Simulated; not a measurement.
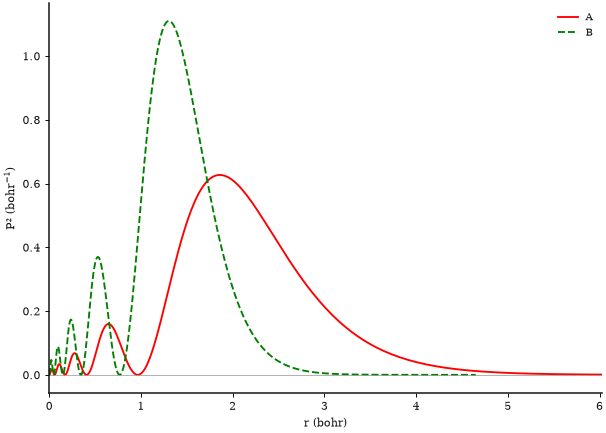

Two nuclei with the same 85 electrons, [Xe] 4f14 5d10 6s2 6p5 (6p1/2: 2, 6p3/2: 3), were computed: Pu⁹⁺; Rn⁺. The calculation used the in-house radial solver at this level: Dirac Kohn-Sham, PBEsol, spin-unpolarised, spherical densities, finite nucleus.

The plot shows P² of the 6p1/2 orbital in both runs (large components where relativistic).

**Which curve belongs to which run?**

A is Rn⁺ (⟨r⟩ = 2.15 bohr, eigenvalue −18.7 eV); B is Pu⁹⁺ (⟨r⟩ = 1.37 bohr, eigenvalue −147.6 eV). The larger nuclear charge pulls the orbital in.

Run times: of two timed runs behind this, the shorter took 0.14 s of wall time and the longer 0.15 s, on one thread (processor not recorded).
